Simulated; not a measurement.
A series of calculations on SnH4F

### Relaxation

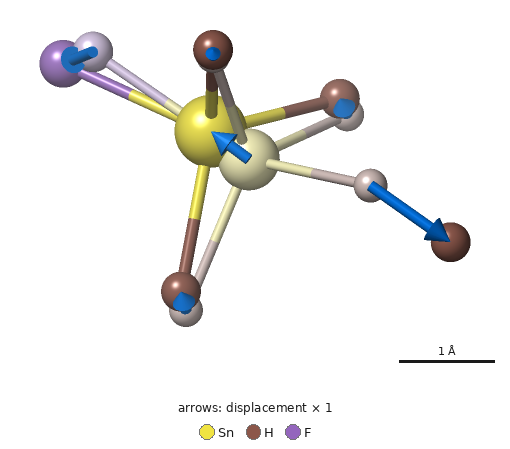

A relaxation of SnH₄F (multiplicity 2). The starting structure is drawn faded, the final one solid; blue arrows show the displacements, at their true length. The two geometries are superimposed by the best rigid fit.

The picture is a ball-and-stick view, seen from a free direction.

The run was meant to prepare an end point of a later path (reaction) calculation, from a guessed geometry; whether the relaxed structure still is that end point isn't judged here.

All numbers below come from UKS PBE/def2-SVP. Settings: collinear spin; force threshold 0.03 eV/Å; at most 50 steps.

Q: Atoms of which element are displaced furthest, and by how much?

A: Hydrogen: up to 1.05 Å, against 0.74 Å for fluorine.

Q: What happened in the run?

A: The energy falls by 34.1 kJ/mol in 13 accepted moves (16 points after the start). The largest force component goes from 0.68 to 0.0024 eV/Å. The line search rejected the trial steps at points 9, 12, 14 of the run, counted from 0. The forces were under the threshold at step 10 (counted from 0), but the run went on from there. The atom that moves furthest after the best rigid fit is an H atom (1.05 Å). Largest moves by element: H 1.05 Å, F 0.74 Å, Sn 0.50 Å. Among the contacts that change: H–Sn 1.870 → 3.189 Å, F–Sn 2.030 → 1.965 Å, H–Sn 1.761 → 1.726 Å, H–Sn 1.720 → 1.726 Å. Bonds break, among them: H–Sn (1.87 → 3.19 Å). Bond angles that change, for instance: H–Sn–F 67.8° → 105.1°, H–Sn–H 121.7° → 113.4°, H–Sn–F 101.2° → 105.1°. The run took 37 s on 1 thread of Arm Neoverse V1 (shared host), peak memory 0.13 GiB.

### Relaxation

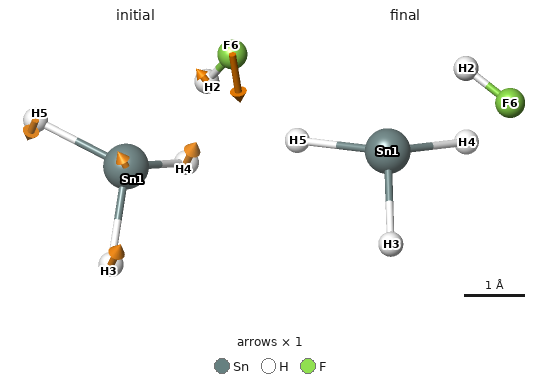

The structure of SnH4F (multiplicity 2) before (left) and after (right) a relaxation, at one scale. The orange arrows give the displacements, at their true length.

The picture is a ball-and-stick view, seen from a free direction.

The run was meant to prepare an end point of a later path (reaction) calculation, from a guessed geometry; whether the relaxed structure still is that end point isn't judged here.

All numbers below come from UKS PBE/def2-SVP. Set-up: collinear spin; force threshold 0.03 eV/Å; at most 50 steps.

> Describe what moved and what it gained.

The largest move after the best rigid fit is that of F6, 1.03 Å. By element the largest moves are F 1.03 Å, H 0.57 Å, Sn 0.33 Å. Some distances before and after: Sn1–H5 1.729 → 1.745 Å, H2–F6 0.932 → 0.940 Å, Sn1–H3 1.729 → 1.735 Å. The energy falls by 2.49 kcal/mol in 27 accepted moves (34 points after the start). Largest force component: 0.38 eV/Å at the start, 0.0067 eV/Å at the end. The line search rejected the trial steps at points 5, 7, 15, 17, 20, 26, 29 of the run, counted from 0. The forces were under the threshold at step 4 (counted from 0), but the run went on from there.

Limits of the set-up: the start holds two separate molecules, 2.9 Å apart at their closest, whose relative position is a soft coordinate and is computed without a dispersion correction.

### Path

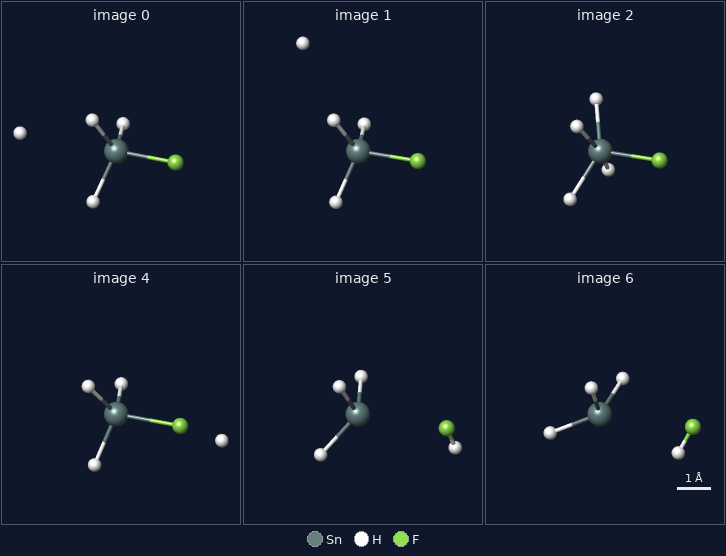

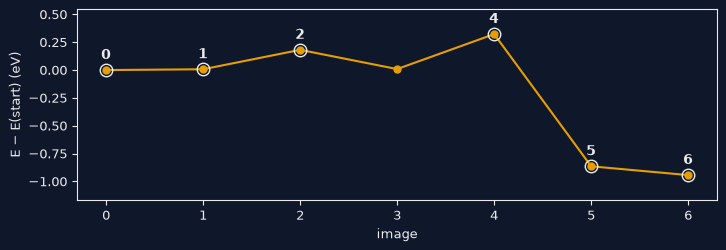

A nudged-elastic-band calculation for SnH₄F (multiplicity 2), made up at the start of SnH3F and H. Images are numbered from 0 (start) to 6 (end). Style: ball-and-stick. Shown at a tilt.

Level of theory: UKS PBE/def2-SVP. Settings: 5 movable images; climbing image; force threshold 0.05 eV/Å; iteration limit 60; starting path through a guess of the saddle point.

Question: Read off the barrier and say what moves.

Answer: The highest point, image 4, lies 0.32 eV above the start and 1.27 eV above the end; the end is at −0.94 eV relative to the start. The profile has 2 maxima (images 2, 4) with a dip at image 3 (+0.01 eV), so the process runs in steps. The path has more than one stage, and so few images may leave a stage unresolved. Breaking: F–Sn (1.97 → 3.06 Å), H–Sn (1.73 → 2.81 Å). Forming: F–H (2.93 → 0.94 Å), H–Sn (3.19 → 1.74 Å). The band converged in 56 iterations. The largest component of the band force went from 19 to 0.041 eV/Å. The climbing image converged on the top of the path. Its vibrational analysis gives one imaginary mode (1003i cm⁻¹), as a transition state must have.

Limits of the set-up: the start holds two separate molecules, 3.2 Å apart at their closest, whose relative position is a soft coordinate and is computed without a dispersion correction.

The run took 9.1 min on 1 thread of Arm Neoverse V1 (shared host), peak memory 0.12 GiB.
